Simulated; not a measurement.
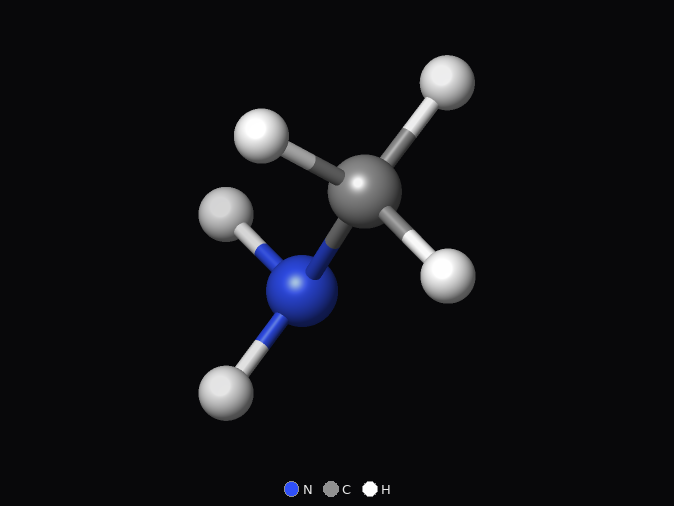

Ball-and-stick drawing of a structure. Every bond is drawn as one stick, whatever its order.

The computed structure is the end point of a PBE0-D4/def2-TZVP optimisation.

Identify the structure.

The molecule is CH5N. This geometry has Cs symmetry. Coordination: 1 N trigonal pyramidal; 1 C tetrahedral.

More results for the same structure follow; atom numbers are the same in all pictures, views and colours differ.

### Geometry

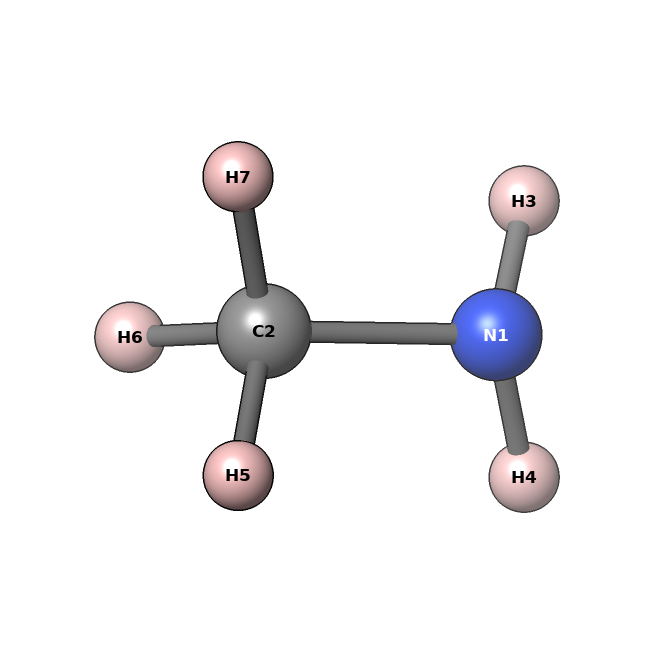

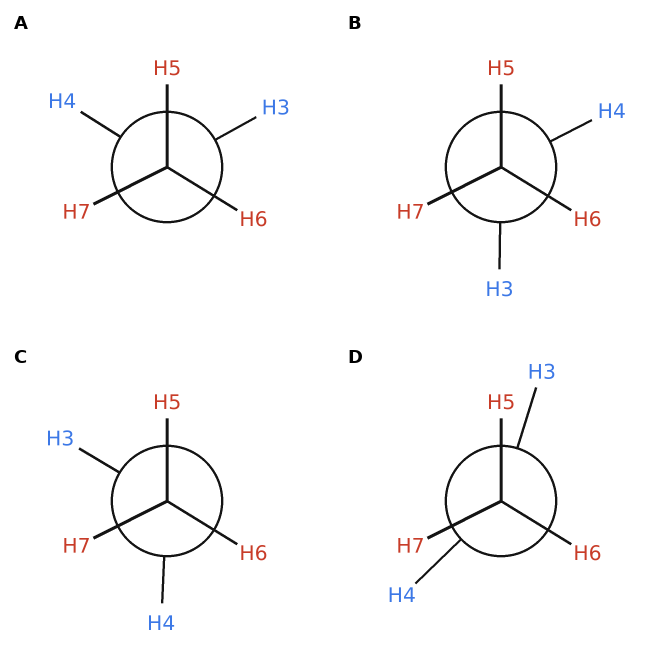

Distant atoms are faded towards the background colour. Bonds that would overlap in a projection are set slightly apart.

Question: Which Newman projection shows the view along C2–N1, with C2 in front?

Answer: B. The torsion angle H5–C2–N1–H3 is −179°, antiperiplanar (anti).

### Vibrations

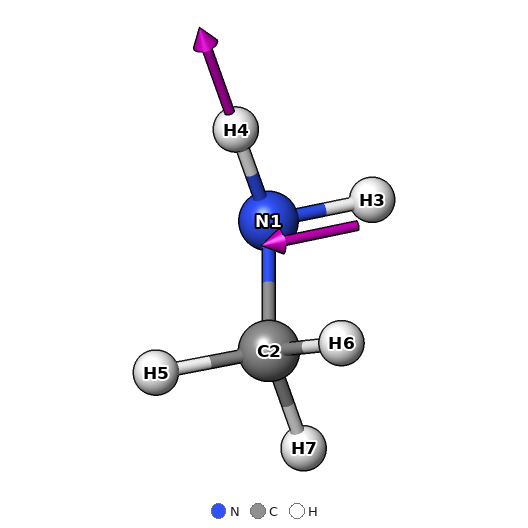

The arrows show one normal mode. Harmonic vibrations computed with RKS PBE0-D4/def2-TZVP at a stationary point of the same level.

Question: Describe the motion.

Answer: Mostly out-of-phase stretching of 2 N–H bonds.

Question: At what wavenumber does it lie?

Answer: 3612 cm⁻¹; it is mode 15 of 15 counted from the lowest.

### Charges

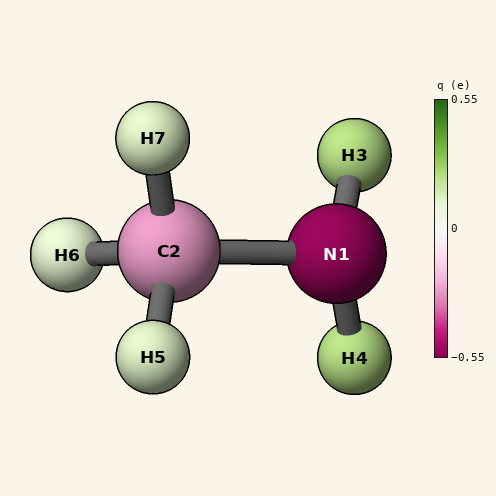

Atoms are coloured by their Mulliken charges. Level of theory: RKS PBE0-D4/def2-TZVP.

Give the Mulliken charges atom by atom.

```json
{"atom": "N1", "value (e)": "−0.52"}
{"atom": "C2", "value (e)": "−0.27"}
{"atom": "H3", "value (e)": "0.22"}
{"atom": "H4", "value (e)": "0.22"}
{"atom": "H5", "value (e)": "0.12"}
{"atom": "H6", "value (e)": "0.10"}
{"atom": "H7", "value (e)": "0.12"}
```

### Electronic properties

Level of theory: RKS BHLYP-D4/def2-TZVPP.

Question: Estimate the dispersion correction.

Answer: −5.5 kJ/mol.

### Thermal motion

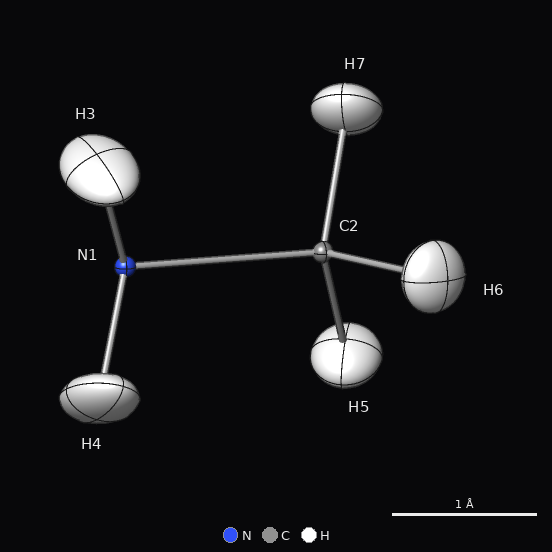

Displacement ellipsoids at the 50 % level, enlarged 1.5 times, from the internal vibrations of the free molecule (harmonic, no overall translation or rotation; no half-axis is drawn under 0.075 Å). Vibrations computed with RKS PBE0-D4/def2-TZVP. Temperature: 100 K.

Question: Which atom has the largest mean-square displacement?

Answer: H3, H4, with U_eq = 0.0137 Å².

Question: Does H3 move more along its bond or across it?

Answer: Across it: the root-mean-square amplitude is 0.068 Å along the bond and up to 0.156 Å across, since bending and torsion are softer than stretching.

Give the displacement parameters, one line for each set of equivalent atoms.

```
  atom  U_eq (Å²)   rms amplitudes (Å)
    N1    0.00035  0.015, 0.015, 0.025
    C2    0.00044  0.017, 0.017, 0.027
H3, H4     0.0137  0.067, 0.112, 0.156
H5, H7     0.0104  0.072, 0.108, 0.120
    H6     0.0098  0.073, 0.109, 0.111
```

Mulliken values depend strongly on the basis set and can even reverse the polarity of a bond.

Wall time of the runs with 7 atoms in the input: BHLYP-D4/def2-TZVPP, 1.4 s; PBE0-D4/def2-TZVP relaxation, 6.5 s; PBE0-D4/def2-TZVP vibrational analysis, 30 s. They ran on 4 threads of Intel Xeon at 2.5 GHz. Launch command: `dft run in.yaml --threads 4 --pin off --events-out ev --progress --plain --max-ram 9574MiB`. This isn't a like-for-like benchmark. The hosts were shared with other jobs. The program was a development build.
